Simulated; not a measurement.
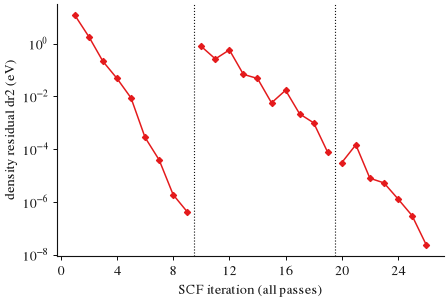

The plot shows the SCF iterations of a calculation: density residual dr2. The run starts with a semilocal functional; after that each stretch between dotted lines is one SCF of the hybrid functional between two exact rebuilds of the exchange operator by the outer loop. The starting density is a sum of atomic densities corrected by a trained network. The program stopped passes 1 and 2 early, since the exchange operator was about to change.

Si47C48 (defect cell, 95 atoms in the cell, total charge +2); the program, DFT, HSE06, PAW, plane waves; cutoff 420 eV, 1×1×1 k-mesh.

### How did this run end?

The run converged; it took 26 iterations in all. There are 3 passes, of 9, 10 and 7 iterations. In pass 2, the residual falls unevenly and jumps up by a factor of two or more twice on the way down.

### What is the residual at the start and at the end?

It starts near 10 and ends near 2 × 10⁻⁸ eV.

Run time: the HSE06 single point behind this (95 atoms in its input) took 29 s on one NVIDIA H100 GPU, with 4 threads of AMD EPYC 7R13. The host was shared with other jobs. The program was a development build.
